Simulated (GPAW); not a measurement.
Run report: SiH3 (charge −1), geometry relaxation (part 1 of 2)

The run: geometry relaxation of SiH3, charge −1, SMILES [SiH3-]. Method and program: vdW-DF-cx/real-space grid, scalar-relativistic datasets (GPAW 26.7.0).

The atoms were displaced at random from an optimised geometry.

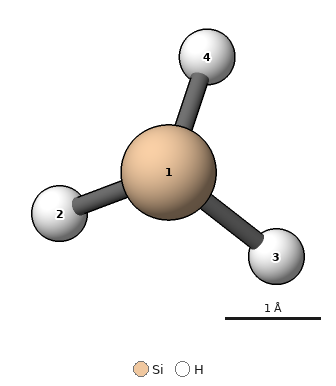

Figure 1. The starting structure (ball-and-stick view, seen at a tilt; atoms are numbered from 1 in the order of the input). Bond lengths as drawn: H–Si 1.54 to 1.62 Å.

Key numbers:

| quantity | value |
| --- | --- |
| outcome | converged |
| energy relative to the program's reference atoms | −8.2487 eV |
| largest force | 0.042 eV/Å |
| HOMO | 0.93 eV |
| LUMO | 3.00 eV |
| hardware | 1 thread of Arm Neoverse V2, 24 GiB of memory available, shared host |
| wall time | 2.4 min |
| peak memory | 0.86 GiB |

Remarks:

Further notes kept with the run: highest occupied level above vacuum.

Input file (relax.py):
```python
from ase.io import read, write
from ase.optimize import BFGSLineSearch
from gpaw import GPAW

atoms = read('run.sdf')
atoms.set_cell([12.0, 12.0, 12.0])
atoms.center()

gpaw_calc = GPAW(mode='fd',
                 h=0.2,
                 xc={'name': 'vdW-DF-cx', 'backend': 'libvdwxc'},
                 charge=-1,
                 maxiter=150,
                 symmetry='off',
                 txt='-')
atoms.calc = gpaw_calc

opt = BFGSLineSearch(atoms, trajectory='run.traj')
converged = opt.run(fmax=0.05, steps=100)
print('Converged:', converged)
print(f'Final energy: {atoms.get_potential_energy():.5f} eV')
print(f'r(H1-Si0): {atoms.get_distance(1, 0):.4f} Ang')
print(f'r(H3-Si0): {atoms.get_distance(3, 0):.4f} Ang')
write('relaxed.xyz', atoms)
```

File run.sdf:
```

     RDKit          3D

  4  3  0  0  0  0  0  0  0  0999 V2000
    0.5776   -0.0550   -0.3506 Si  0  0  0  0  0  3  0  0  0  0  0  0
    0.4521    0.6601    1.1028 H   0  0  0  0  0  0  0  0  0  0  0  0
   -0.3493   -1.3008    0.0791 H   0  0  0  0  0  0  0  0  0  0  0  0
   -0.6598    0.6847   -0.8827 H   0  0  0  0  0  0  0  0  0  0  0  0
  2  1  1  0
  3  1  1  0
  4  1  1  0
M  CHG  1   1  -1
M  END
$$$$
```

Launch command:
```bash
python3 -u relax.py | tee relax.out
```

What the program printed:
```
__  _  _
 | _ |_)|_||  |
 |__||  | ||/\| - 26.7.0

units:  Angstrom and eV
cores:  1
OpenMP: False

Versions:
  Python: 3.12.14
  ASE:    3.29.0
  Numpy:  2.5.5
  Scipy:  1.18.1
  Libxc:  7.0.0

        _gpaw.cpython-312-aarch64-linux-gnu.so

Input parameters:
  mode=FD(),
  charge=-1,
  h=0.2,
  maxiter=150,
  symmetry=Symmetry(point_group=False, time_reversal=False),
  xc=XC(name='vdW-DF-cx', backend='libvdwxc')

Diagonalizing LCAO Hamiltonian
Converting LCAO to fd mode
        .----------------------------.
       /|                            |
      / |                            |
     /  |                            |
    /   |                            |
   /    |                            |
  /     |                            |
 *      |                            |
 |      |                            |
 |      |            H               |
 |      |                            |
 |      |            Si              |
 |      |         H                  |
 |      |                            |
 |      |                            |
 |      .----------------------------.
 |     /                            /
 |    /                            /
 |   /                            /
 |  /                            /
 | /                            /
 |/                            /
 *----------------------------*

Atoms  # Å, Bohr magnetons
|   | symbol |        x |        y |        z |    initial magnetic moments |
|---|--------|----------|----------|----------|-----------------------------|
| 0 |     Si | 6.618700 | 6.253050 | 5.539350 | ( 0.0000,  0.0000,  0.0000) |
| 1 |      H | 6.493200 | 6.968150 | 6.992750 | ( 0.0000,  0.0000,  0.0000) |
| 2 |      H | 5.691800 | 5.007250 | 5.969050 | ( 0.0000,  0.0000,  0.0000) |
| 3 |      H | 5.381300 | 6.992750 | 5.007250 | ( 0.0000,  0.0000,  0.0000) |

Unit cell  # Å
| periodic |         x |         y |         z |   lengths |    angles |
|----------|-----------|-----------|-----------|-----------|-----------|
|       no | 12.000000 |  0.000000 |  0.000000 | 12.000000 | 90.000000 |
|       no |  0.000000 | 12.000000 |  0.000000 | 12.000000 | 90.000000 |
|       no |  0.000000 |  0.000000 | 12.000000 | 12.000000 | 90.000000 |

Number of symmetries: 1
Symmetry operations  # r_c * U_cc + t_c -> r_c
|   | kind |            matrix            |
|---|------|------------------------------|
| 0 |  E   |  1, 0, 0,  0, 1, 0,  0, 0, 1 |

BZ-sampling:
  Number of BZ points: 1
  Number of IBZ points: 1

  Monkhorst-Pack size: [1, 1, 1]
  Monkhorst-Pack shift: [0, 0, 0]

K-points  # in reciprocal-cell coordinates
|   |                                coordinates |     weight |
|---|--------------------------------------------|------------|
| 0 | (  0.00000000,   0.00000000,   0.00000000) | 1.00000000 |

Uniform wave function grid shape: (np.int64(59), np.int64(59), np.int64(59))
Spin-components: 1 (collinear spins)
Bands:           7
Projectors:      14
Spin-degeneracy: 2
Datatype:        float64

  Storage: CPU
  Wave functions: 11_501_224 bytes (11_501_224 per core)

Parallelization:
  kpt:    1
  domain: 1
  band:   1

Density:
  Valence electrons: 7.0
  Components: 1
  Grid points: [60 60 60]
  Charge: -1.0  # |e|

Potential:
  Grid points: [60 60 60]

species:
  Si:
    name:    Silicon
    Z:       14.0
    valence: 4
    core:    10
    charge:  0.0  # [|e|]
    file:    Si.PBE.gz
    compensation charges:
      type: gauss
      rc: 0.33  # [Å]
      lmax: 2
    cutoffs:
      filter: 1.86  # [Å]
      core: 2.06  # [Å]
    projectors
    | kind |    occ | energy [eV] | rcut [Å] |
    |------|--------|-------------|----------|
    |   3s |  2.000 |     -10.812 |    1.058 |
    |   3p |  2.000 |      -4.081 |    1.058 |
    |    s |        |      16.399 |    1.058 |
    |    p |        |      23.130 |    1.058 |
    |    d |        |       0.000 |    1.058 |

    Using partial waves for Si as LCAO basis

  H:
    name:    Hydrogen
    Z:       1.0
    valence: 1
    core:    0
    charge:  0.0  # [|e|]
    file:    H.PBE.gz
    compensation charges:
      type: gauss
      rc: 0.15  # [Å]
      lmax: 2
    cutoffs:
      filter: 0.85  # [Å]
      core: 0.53  # [Å]
    projectors
    | kind |    occ | energy [eV] | rcut [Å] |
    |------|--------|-------------|----------|
    |   1s |  1.000 |      -6.494 |    0.476 |
    |    s |        |      20.717 |    0.476 |
    |    p |        |       0.000 |    0.476 |

    Using partial waves for H as LCAO basis

Reference energy: -7923.814737  # eV

eigensolver:
  PPCG
  Converge bands: occupied
  niter=2

density mixing:
  MSR1-Mixer
  Pratt-step length: 0.05
  Maximum mixing coefficient: 0.75
  Old densities: 10
  SVD Regularization: 0.005
  Good broyden scale: 1.0
  Trust region scale: 1.0
  Backstep threshold: 4.0
  History deletion threshold: 6.0
  Fourier metric: weight=20.0, sigma=0.015

occupation numbers:
  # Zero width

FastPoissonSolver using
    Stencil: 6*3+1=19 point O(h^6) finite-difference Laplacian
    FFT axes: []
    FST axes: [np.int64(0), np.int64(1), np.int64(2)]

xc functional:
  name: vdW-DF-cx with libvdwxc
  Mode: serial
  Semilocal: GGA_X_LV_RPW86+LDA_C_PW with 2 nearest neighbor stencil
  Local blocksize: 120 x 120 x 120
  PAW datasets: PBE
interpolation: tri-quintic # 5. degree polynomial

Initialization done in: 2.731 s

convergence criteria:
- Maximum [total energy] change in last 3 cyles: 0.0005 eV / valence electron
- Maximum integral of absolute [dens]ity change: 0.0001 electrons / valence electron
- Maximum integral of absolute [eigenst]ate change: 4e-08 eV^2 / valence electron
maximum number of iterations: 150

SCF iterations
|iter     |     time |      energy | eigst |  dens |
|---------|----------|-------------|-------|-------|
|iter:   1| 00:00:03 |   -8.315865 | +0.82 |       |
|iter:   2| 00:00:05 |   -8.333749 | -0.15 | -0.72 |
|iter:   3| 00:00:07 |   -8.176277 | +0.19 | -0.74 |
|iter:   4| 00:00:09 |   -8.191178 | -0.70 | -1.29 |
|iter:   5| 00:00:11 |   -8.196438 | -1.40 | -1.67 |
|iter:   6| 00:00:13 |   -8.197218 | -2.09 | -2.13 |
|iter:   7| 00:00:15 |   -8.197326c| -2.65 | -2.67 |
|iter:   8| 00:00:17 |   -8.197355c| -3.20 | -3.24 |
|iter:   9| 00:00:19 |   -8.197360c| -3.64 | -3.58 |
|iter:  10| 00:00:21 |   -8.197360c| -4.10 | -3.94 |
|iter:  11| 00:00:23 |   -8.197359c| -4.55 | -4.25c|
|iter:  12| 00:00:25 |   -8.197359c| -5.00 | -4.57c|
|iter:  13| 00:00:27 |   -8.197358c| -5.46 | -4.88c|
|iter:  14| 00:00:29 |   -8.197358c| -5.90 | -5.13c|
|iter:  15| 00:00:31 |   -8.197358c| -6.36 | -5.39c|
|iter:  16| 00:00:33 |   -8.197358c| -6.77 | -5.21c|
|iter:  17| 00:00:35 |   -8.197358c| -7.28 | -5.59c|
|iter:  18| 00:00:37 |   -8.197358c| -7.38 | -5.66c|
|iter:  19| 00:00:39 |   -8.197358c| -7.69c| -5.96c|

Converged in 19 steps
SCF loop duration: 36.133 s (1.902 s/step)
Energy contributions relative to reference atoms: (reference = -7923.814737)

Energy contributions:
  Kinetic:          13.100287
  Coulomb:         -12.048375
  Zero:             -0.059347
  External:          0.000000
  Xc:               -9.189922
  Entropy:           0.000000
  Spinorbit:         0.000000
  ----------------------------
  Free energy:      -8.197358
  Extrapolated:     -8.197358

dipole moment: (-6.499580, -6.253653, -5.645060)  # |e|*Ang

Fermi level: 1.884
Eigenvalues  # (at kpt = [0.000, 0.000, 0.000])
| band index |      eig [eV] | occ [0-2] |
|------------|---------------|-----------|
|          0 |        -6.236 |     2.000 |
|          1 |        -1.607 |     2.000 |
|          2 |        -1.537 |     2.000 |
|          3 |         0.758 |     2.000 |
|          4 |         3.010 |     0.000 |
|          5 |         3.790 |     0.000 |
|          6 |         3.879 |     0.000 |

Gap: 2.251 eV
Transition (v -> c):
  (s=0, k=0, n=3, [0.00, 0.00, 0.00]) -> (s=0, k=0, n=4, [0.00, 0.00, 0.00])
No difference between direct/indirect transitions
vacuum-level: 0.000  # V

Forces  # eV/Ang
|        x |        y |        z |
|----------|----------|----------|
| -0.34408 | -0.25809 |  0.85711 |  # Si   0
|  0.10931 | -0.31211 | -0.55749 |  # H    1
|  0.42393 |  0.33140 | -0.10271 |  # H    2
| -0.16573 |  0.23897 | -0.20694 |  # H    3

Force computation time: 0.030  # s
                Step[ FC]     Time          Energy          fmax
BFGSLineSearch:    0[  0] 00:00:39       -8.197358       0.9590
        .----------------------------.
       /|                            |
      / |                            |
     /  |                            |
    /   |                            |
   /    |                            |
  /     |                            |
 *      |                            |
 |      |                            |
 |      |            H               |
 |      |                            |
 |      |            Si              |
 |      |         H                  |
 |      |                            |
 |      |                            |
 |      .----------------------------.
 |     /                            /
 |    /                            /
 |   /                            /
 |  /                            /
 | /                            /
 |/                            /
 *----------------------------*

Atoms  # Å, Bohr magnetons
|   | symbol |        x |        y |        z |    initial magnetic moments |
|---|--------|----------|----------|----------|-----------------------------|
| 0 |     Si | 6.584292 | 6.227241 | 5.625061 | ( 0.0000,  0.0000,  0.0000) |
| 1 |      H | 6.504131 | 6.936939 | 6.937001 | ( 0.0000,  0.0000,  0.0000) |
| 2 |      H | 5.734193 | 5.040390 | 5.958779 | ( 0.0000,  0.0000,  0.0000) |
| 3 |      H | 5.364727 | 7.016647 | 4.986556 | ( 0.0000,  0.0000,  0.0000) |

Unit cell  # Å
| periodic |         x |         y |         z |   lengths |    angles |
|----------|-----------|-----------|-----------|-----------|-----------|
|       no | 12.000000 |  0.000000 |  0.000000 | 12.000000 | 90.000000 |
|       no |  0.000000 | 12.000000 |  0.000000 | 12.000000 | 90.000000 |
|       no |  0.000000 |  0.000000 | 12.000000 | 12.000000 | 90.000000 |

Initialization done in: 1.812 s

convergence criteria:
- Maximum [total energy] change in last 3 cyles: 0.0005 eV / valence electron
- Maximum integral of absolute [dens]ity change: 0.0001 electrons / valence electron
- Maximum integral of absolute [eigenst]ate change: 4e-08 eV^2 / valence electron
maximum number of iterations: 150

SCF iterations
|iter     |     time |      energy | eigst |  dens |
|---------|----------|-------------|-------|-------|
|iter:   1| 00:00:41 |   -7.471819 | +0.21 |       |
|iter:   2| 00:00:43 |   -7.504061 | -0.99 | -1.23 |
|iter:   3| 00:00:45 |   -7.786485 | -0.50 | -1.25 |
|iter:   4| 00:00:47 |   -7.996353 | -1.49 | -1.70 |
|iter:   5| 00:00:49 |   -8.179774 | -2.17 | -2.02 |
|iter:   6| 00:00:51 |   -8.179555 | -2.89 | -2.64 |
|iter:   7| 00:00:53 |   -8.185691 | -3.36 | -3.00 |
|iter:   8| 00:00:55 |   -8.183860 | -3.96 | -3.22 |
|iter:   9| 00:00:57 |   -8.184042c| -4.46 | -3.70 |
|iter:  10| 00:00:59 |   -8.183823c| -5.08 | -3.96 |
|iter:  11| 00:01:01 |   -8.183777c| -5.44 | -4.17c|
|iter:  12| 00:01:03 |   -8.183694c| -5.93 | -4.37c|
|iter:  13| 00:01:05 |   -8.183708c| -6.29 | -4.86c|
|iter:  14| 00:01:07 |   -8.183714c| -6.77 | -4.90c|
|iter:  15| 00:01:09 |   -8.183721c| -7.18 | -5.40c|
|iter:  16| 00:01:11 |   -8.183712c| -7.50c| -5.43c|

Converged in 16 steps
SCF loop duration: 30.334 s (1.896 s/step)
Energy contributions relative to reference atoms: (reference = -7923.814737)

Energy contributions:
  Kinetic:          17.525664
  Coulomb:         -15.462343
  Zero:             -0.060543
  External:          0.000000
  Xc:              -10.186490
  Entropy:           0.000000
  Spinorbit:         0.000000
  ----------------------------
  Free energy:      -8.183712
  Extrapolated:     -8.183712

dipole moment: (-6.529540, -6.270445, -5.572757)  # |e|*Ang

Fermi level: 2.005
Eigenvalues  # (at kpt = [0.000, 0.000, 0.000])
| band index |      eig [eV] | occ [0-2] |
|------------|---------------|-----------|
|          0 |        -6.467 |     2.000 |
|          1 |        -2.018 |     2.000 |
|          2 |        -1.623 |     2.000 |
|          3 |         1.012 |     2.000 |
|          4 |         2.998 |     0.000 |
|          5 |         3.625 |     0.000 |
|          6 |         3.647 |     0.000 |

Gap: 1.986 eV
Transition (v -> c):
  (s=0, k=0, n=3, [0.00, 0.00, 0.00]) -> (s=0, k=0, n=4, [0.00, 0.00, 0.00])
No difference between direct/indirect transitions
vacuum-level: 0.000  # V
```
